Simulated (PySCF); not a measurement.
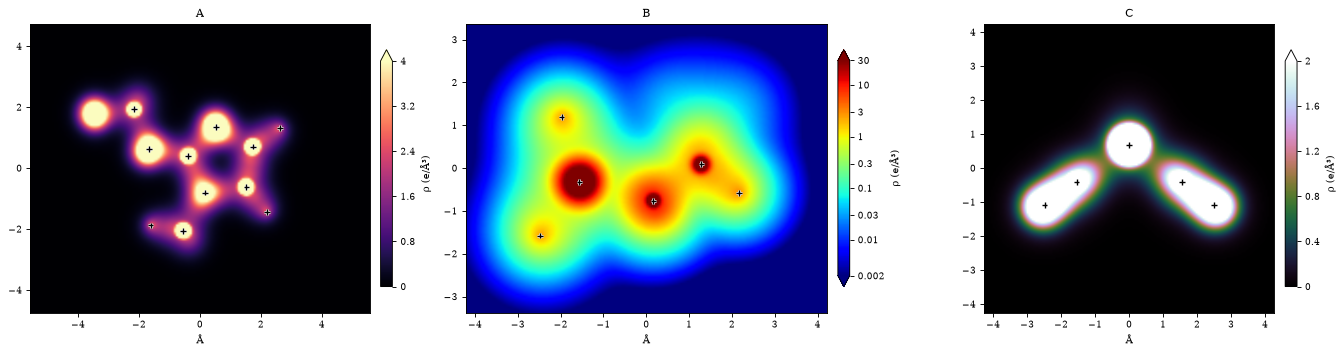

The total electron density of 3 systems, each on a plane through atoms (crosses mark nuclei in the plane).

These are results of PySCF 2.14.0, PBE0/def2-SVPD, SCF density, gas phase, not measurements.

System 1: C5H6F2NO2 (SMILES C[n+]1ccoc1OC(F)F) (charge +1), the plane of atoms N2, C1 and H13. Geometry: GFN2-xTB.

```xyz
16

C    -0.9844    1.8718   -0.3494
N    -0.8820    0.4550   -0.1047
C    -1.9200   -0.4569   -0.0901
C    -1.3738   -1.6609    0.1722
O    -0.0304   -1.5014    0.3230
C     0.2228   -0.2309    0.1496
O     1.4094    0.3147    0.2263
C     2.5619   -0.5132    0.2796
F     3.5782    0.2931    0.0728
F     2.4964   -1.4020   -0.7076
H    -1.6103    2.3346    0.4141
H    -1.4362    2.0444   -1.3268
H     0.0090    2.3144   -0.3231
H    -2.9371   -0.1700   -0.2678
H    -1.7754   -2.6505    0.2718
H     2.6644   -1.0333    1.2484
```

System 2: C3H9GaO (SMILES CC(C)[O][GaH2]), the plane of atoms C2, O4 and Ga5. Geometry: PBE0-D3(BJ)/def2-SVP.

```yaml
atoms:
  - { symbol: C, position_ang: [-0.8031, 0.0855, 1.3026] }
  - { symbol: C, position_ang: [-0.4558, -0.6562, 0.0201] }
  - { symbol: C, position_ang: [-0.9197, 0.0923, -1.2212] }
  - { symbol: O, position_ang: [0.9175, -0.9544, -0.0439] }
  - { symbol: Ga, position_ang: [2.2963, 0.1806, -0.1084] }
  - { symbol: H, position_ang: [-0.4521, -0.4819, 2.1774] }
  - { symbol: H, position_ang: [-0.3262, 1.0801, 1.3197] }
  - { symbol: H, position_ang: [-1.8898, 0.2325, 1.4006] }
  - { symbol: H, position_ang: [-0.9761, -1.6327, 0.0416] }
  - { symbol: H, position_ang: [-0.6541, -0.4724, -2.1273] }
  - { symbol: H, position_ang: [-2.0103, 0.2423, -1.2155] }
  - { symbol: H, position_ang: [-0.4433, 1.0855, -1.2779] }
  - { symbol: H, position_ang: [2.0362, 1.7257, -0.0930] }
  - { symbol: H, position_ang: [3.6596, -0.5715, -0.1758] }
```

System 3: C4GeN4, the plane of atoms C4, Ge3 and C6. Geometry: PBE0-D3(BJ)/def2-SVP.

```yaml
atoms:
  - { symbol: N, position_ang: [0.9429, -2.1626, -1.9493] }
  - { symbol: C, position_ang: [0.5855, -1.3444, -1.2120] }
  - { symbol: Ge, position_ang: [0.0053, -0.0006, -0.0043] }
  - { symbol: C, position_ang: [1.4555, 0.5257, 1.1023] }
  - { symbol: N, position_ang: [2.3387, 0.8428, 1.7810] }
  - { symbol: C, position_ang: [-1.3944, -0.6825, 1.0826] }
  - { symbol: N, position_ang: [-2.2459, -1.0989, 1.7477] }
  - { symbol: C, position_ang: [-0.6257, 1.4958, -0.9879] }
  - { symbol: N, position_ang: [-1.0098, 2.4044, -1.5943] }
```

**Which map belongs to which system?**

Panel A is system 1, C5H6F2NO2: the plane holds C, N, O and H. C–O (1.31 Å): ρ is about 2.7 e/Å³ halfway. Panel B is system 2, C3H9GaO: the plane holds C, O, Ga and H. C–O (1.41 Å): ρ at the midpoint is about 2.1 e/Å³, with its minimum of 1.7 e/Å³ about 0.5 Å from C. Panel C is system 3, C4GeN4: the plane holds Ge, C and N. C–N (1.16 Å): ρ at the midpoint is about 3.5 e/Å³.

Time and hardware: 3 timed runs behind this (TDDFT PBE0/def2-SVPD; inputs of 9 to 16 atoms) took 46 to 97 s of wall time each, on one thread of various Arm Neoverse and Intel Xeon processors. The hosts were shared with other jobs.
